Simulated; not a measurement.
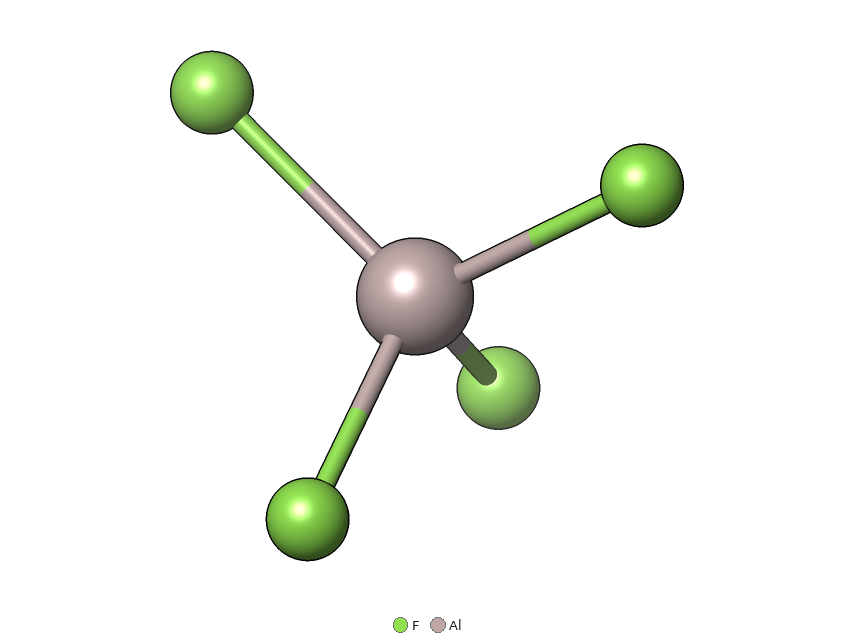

The picture comes from a calculation with the program.

The picture shows a molecular structure as a ball-and-stick model.

Charge −1, singlet.

**Which formula does it have?**

AlF₄⁻, 5 atoms: 1 aluminium and 4 fluorine.

**Count the bonded pairs by element.**

4 Al–F. Sticks follow a distance rule.

**How many atoms are distinct by symmetry?**

2: 4 F, 1 Al.

Cost: the run behind this (5 atoms in its input) took 29 s of wall time on 2 threads of AMD EPYC 7R13. The host was shared, so the time is rough. The program was a development build.
